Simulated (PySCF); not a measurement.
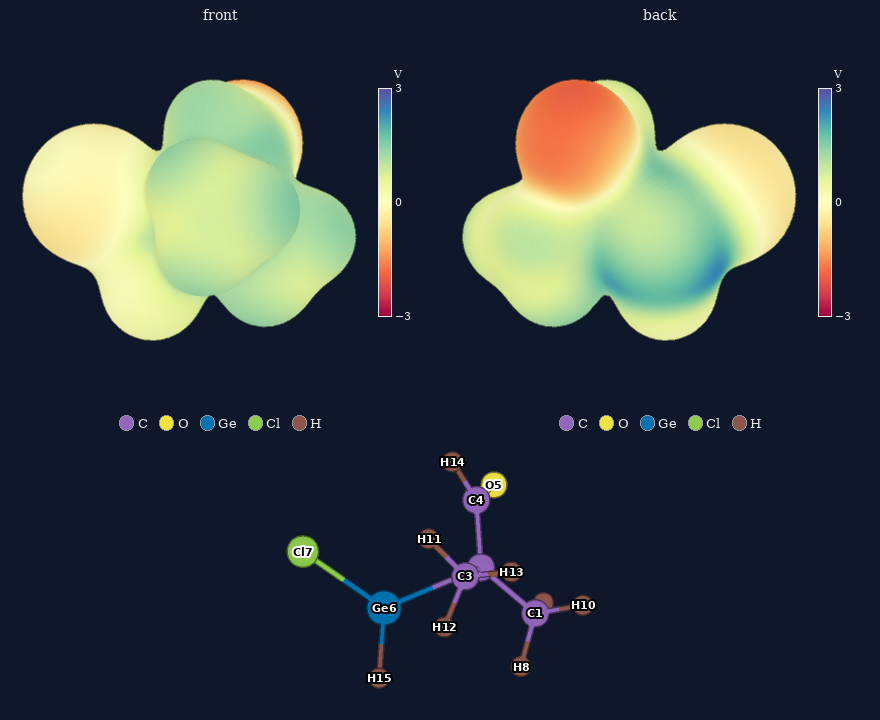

C₄H₈ClGeO (SMILES C[C](C)(C=O)[GeH][Cl]) (doublet). The molecular electrostatic potential painted on the density surface at 0.004 e/bohr³, seen from the front and from behind; red is negative and blue positive. The bare structure is drawn below in the same view.

Geometry: GFN2-xTB.

Theory: UKS B3LYP, def2-TZVP-core on Ge, pcH-1 on C Cl H O, non-relativistic, mean-field spin-orbit, GIAO in PySCF.

```tsv
atom	x (Å)	y (Å)	z (Å)
C	0.4593	-1.5752	-0.0894
C	0.0416	-0.1485	-0.3049
C	1.0760	0.8816	0.0200
C	-0.8716	0.1090	-1.4022
O	-1.6640	-0.6947	-1.8501
Ge	-1.5492	0.1614	1.3510
Cl	-2.0217	2.2562	1.2371
H	0.7348	-1.7397	0.9540
H	-0.3511	-2.2473	-0.3660
H	1.3293	-1.8104	-0.7052
H	0.7335	1.8825	-0.2372
H	1.3065	0.8538	1.0890
H	2.0031	0.6754	-0.5186
H	-0.8322	1.1437	-1.7962
H	-0.3989	0.2600	2.5968
```

Question: Which sites attract a positive test charge, and which a negative one?

Answer: A positive charge is drawn to the negative regions and a negative charge to the positive ones. The most negative region (about −1.9 V, or −44 kcal/mol for a unit charge) lies over O5, the most positive (about +2.2 V, or +51 kcal/mol for a unit charge) over Ge6. O5 is the likeliest acceptor of a hydrogen bond.

Run time: the PySCF run behind this (15 atoms in its input) took 3.6 min on one thread of Arm Neoverse V2, with a peak memory of 1.4 GiB. The host was shared with other jobs, which can slow a run.
